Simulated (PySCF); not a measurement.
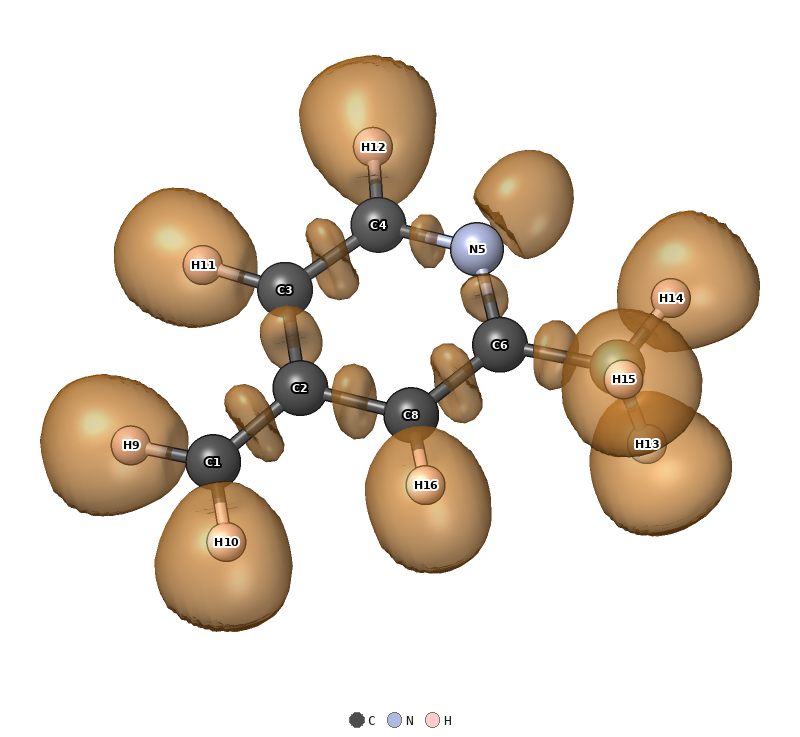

The picture shows: C$_{7}$H$_{8}$N (SMILES [CH2+]c1ccnc(C)c1) (charge +1). Isosurface of the ELF at 0.85 (orange), seen at a tilt. Only the valence region is drawn (cores and ρ < 0.01 e/Å³ removed).

Geometry: GFN2-xTB.

Theory: PBE0/pcSseg-1, SCF density, gas phase, non-relativistic (PySCF).

```xyz
16

C    -2.5271   -0.6249   -0.1858
C    -1.2964   -0.0468    0.0386
C    -1.1789    1.3692    0.2115
C     0.0944    1.8955    0.3066
N     1.1609    1.1269    0.3006
C     1.1392   -0.1573   -0.0113
C     2.4261   -0.8815   -0.1290
C    -0.0971   -0.8061   -0.0849
H    -3.4313   -0.0336   -0.1846
H    -2.6174   -1.6674   -0.4546
H    -2.0560    1.9862    0.3246
H     0.2649    2.9480    0.4945
H     2.5250   -1.3036   -1.1285
H     3.2535   -0.2035    0.0571
H     2.4731   -1.7083    0.5778
H    -0.1403   -1.8839   -0.1440
```

Q: Identify the bonds, lone pairs and shells in this picture.

A: The surface consists of six regions between bonded C–C atoms (shared pairs), two regions between bonded C–N atoms (shared pairs), eight regions around hydrogen nuclei and one lobe on N, pointing away from the bonds (lone pairs).

Values along some short contacts:
C–N (1.31 Å): the ELF peaks at about 0.90 between the atoms: localised, covalent bonding. C–C (1.38 Å): the ELF peaks at about 0.95 between the atoms, as expected for a covalent bond.

Time and hardware: the PBE0/pcSseg-1 NMR shielding run behind this (16 atoms in its input) took 48 s of wall time on one thread (processor not recorded).
